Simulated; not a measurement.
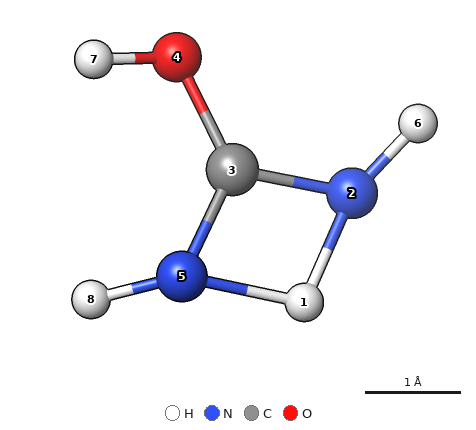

This is the input geometry for a relaxation of CH$_{4}$N$_{2}$O. The picture is a ball-and-stick view, seen face on.

The calculation used RKS BLYP-D4/def2-SVP.

Input file:
```yaml
crystal:
  periodic: [false, false, false]
  atoms:
    - {symbol: H, position_ang: [-0.299431, -1.122828, 0.882880]}
    - {symbol: N, position_ang: [-0.318259, -1.195083, -0.446138]}
    - {symbol: C, position_ang: [0.003613, 0.045376, -0.167234]}
    - {symbol: O, position_ang: [0.249271, 0.984472, -1.077980]}
    - {symbol: N, position_ang: [0.045543, 0.150720, 1.155070]}
    - {symbol: H, position_ang: [-0.030916, -1.625628, -1.314494]}
    - {symbol: H, position_ang: [0.612098, 1.760630, -0.639878]}
    - {symbol: H, position_ang: [-0.261920, 1.002241, 1.607775]}
basis:
  gaussian: {orbitals: def2-SVP}
hamiltonian: {xc: {name: BLYP}, dispersion: d4}
relax: {f_tol: 0.01, max_steps: 60, escape_saddle: false}
```

Command:
```bash
dft run in.yaml --threads 2 --pin off --events-out ev --progress --plain --max-ram 4352MiB
```

Question: Predict the outcome.

Answer: The energy falls by 43.4 kcal/mol in 17 geometry steps. Largest force component: 1.1 eV/Å at the start, 0.0062 eV/Å at the end. The atom that moves furthest after the best rigid fit is H1 (0.92 Å). By element the largest moves are H 0.92 Å, N 0.35 Å, C 0.26 Å, O 0.13 Å. Near-neighbour distances that change, for instance: H1–N5 1.347 → 2.511 Å, H1–N2 1.331 → 1.020 Å, N2–C3 1.312 → 1.384 Å, C3–O4 1.331 → 1.384 Å. Among the angles between lasting bonds that change: H1–N2–C3 74.5° → 114.4°, H1–N2–H6 151.2° → 115.9°, N2–C3–O4 124.5° → 109.4°. Among other motions, groups turn about C3–N5 by about 30°.

Final geometry:

```xyz
8

H    -0.4024   -1.8915    0.3834
N    -0.3550   -1.1911   -0.3564
C    -0.0472    0.0847    0.0831
O     0.2778    0.8790   -1.0033
N    -0.1115    0.4186    1.3241
H     0.0796   -1.4925   -1.2291
H     0.4979    1.7677   -0.6647
H     0.0608    1.4250    1.4630
```

The end point in the same view:

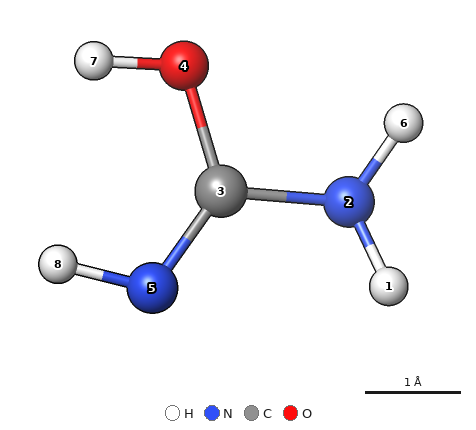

Run time: the BLYP-D4/def2-SVP relaxation behind this (8 atoms in its input) took 22 s of wall time on 2 threads of Arm Neoverse V1. The host was shared, so the time is rough. The program was a development build.
